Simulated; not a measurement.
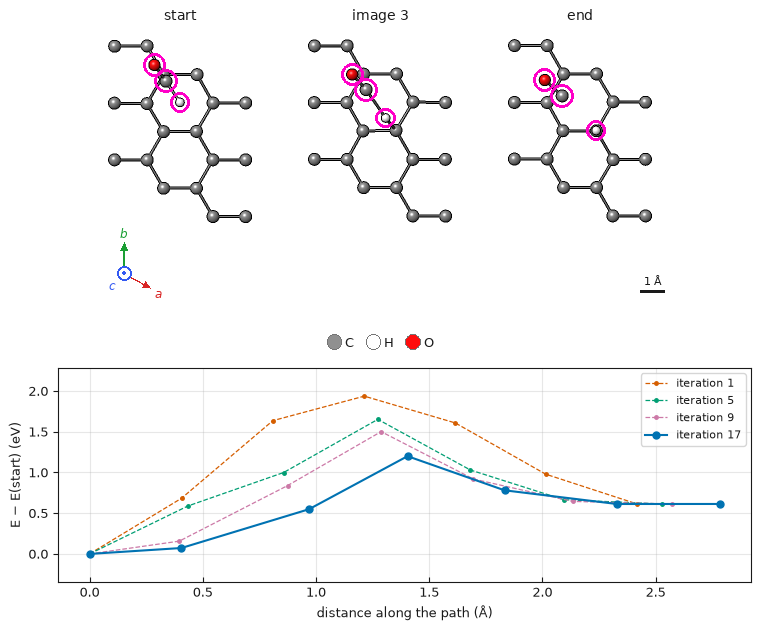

NEB run on HCO on graphene monolayer (21 atoms in the cell). Images are numbered from 0 (start) to 6 (end). The plot follows the band through its iterations. Style: ball-and-stick. Shown: the simulation cell, with the vacuum cut short (origin moved), along the c axis. The atoms that move most are ringed. Bonds to atoms that aren't drawn are left out.

Computed with DFT PBEsol, scalar-relativistic, plane waves, PAW. Set-up: plane-wave cutoff 420 eV; k-point mesh 2 × 2 × 1; Fermi-Dirac smearing 0.05 eV; spin collinear; 5 movable images; climbing image; force threshold 0.05 eV/Å; iteration limit 17; spring constant 1.0 eV/Å²; optimiser L-BFGS; starting path by image-dependent pair potential.

Q: Judge this run.

A: The result isn't final. The band hadn't converged when the run stopped after 17 iterations. The barrier read from it is provisional: over the last two iterations the highest image moved from 1.22 eV to 1.20 eV. The largest force component is 0.01 eV/Å at the start and 0.46 eV/Å at the end; unless such forces sit on atoms held in place, that end is no minimum, and the barrier measured from it can be far off. The first iteration put the highest image at 1.94 eV. Forward barrier 1.20 eV, backward barrier 0.59 eV, with image 3 at the top; the reaction energy is +0.61 eV.

Limits of the set-up: the periodic images lie only 7.4 Å apart, so the values are limited by the cell's size.

Timing: the PBEsol path search behind this (21 atoms in its input) lasted 7.2 min of wall time on 2 threads of Arm Neoverse V1. The command was `dft run input.yaml --threads 2 --pin off --max-ram 5120MiB --backend cpu --events-out ev --progress --plain --runs-dir out`. The host was shared with other jobs. The program was a development build.
